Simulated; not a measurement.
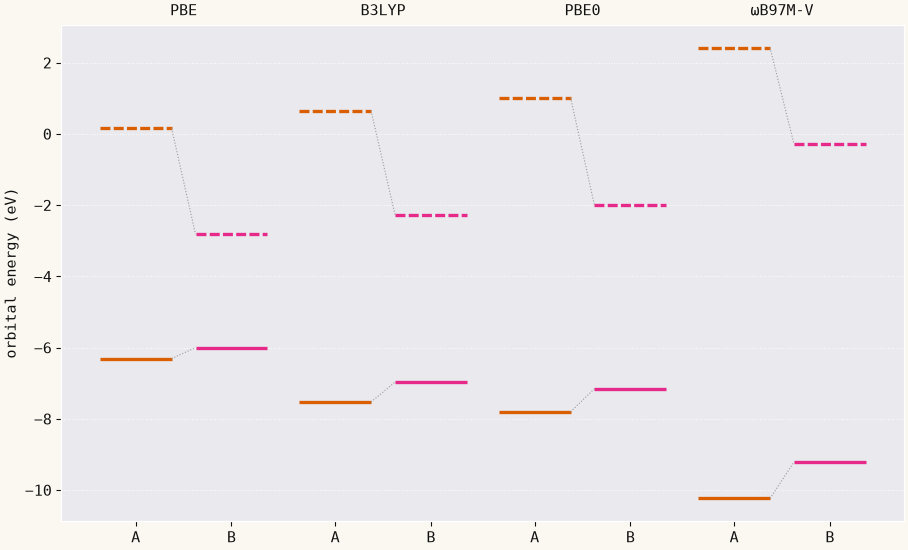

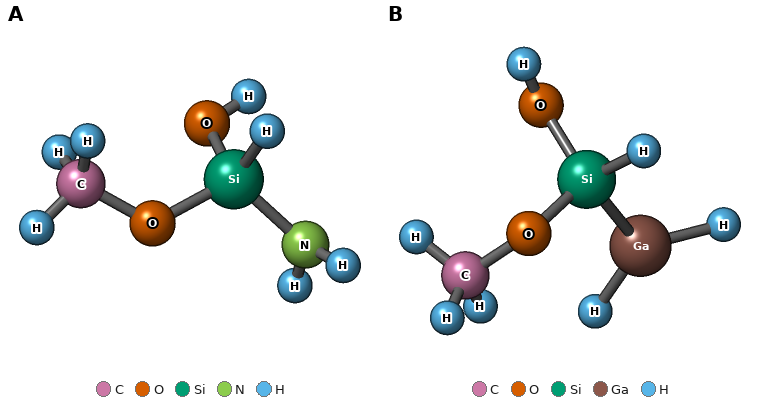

One change: A, CH₇NO₂Si (SMILES CO[Si@@H](N)O), becomes B, CH₇GaO₂Si (SMILES CO[Si@H](O)[GaH2]). NH₂ on Si is replaced by GaH₂. HOMO (solid) and LUMO (dashed) computed in def2-TZVPP at PBE0-D4/def2-TZVP geometries, both minima by their frequencies, gas phase. Empty levels above zero depend strongly on the basis.

> What does the change do to HOMO and LUMO?

PBE: the HOMO rises by 0.31 eV, the LUMO falls by 2.97 eV, and the separation goes from 6.47 to 3.18 eV. B3LYP: the HOMO rises by 0.56 eV, the LUMO falls by 2.91 eV, and the separation goes from 8.18 to 4.70 eV. PBE0: the HOMO rises by 0.65 eV, the LUMO falls by 3.03 eV, and the separation goes from 8.82 to 5.15 eV. ωB97M-V: the HOMO rises by 1.02 eV, the LUMO falls by 2.71 eV, and the separation goes from 12.66 to 8.93 eV.

> Do the functionals agree on the effect?

They agree on the direction for both levels; the HOMO shift lies between 0.31 and 1.02 eV and the LUMO shift between −3.03 and −2.71 eV, while the separations themselves differ by up to 6.2 eV between functionals.

Note: one conformer of each flexible molecule.
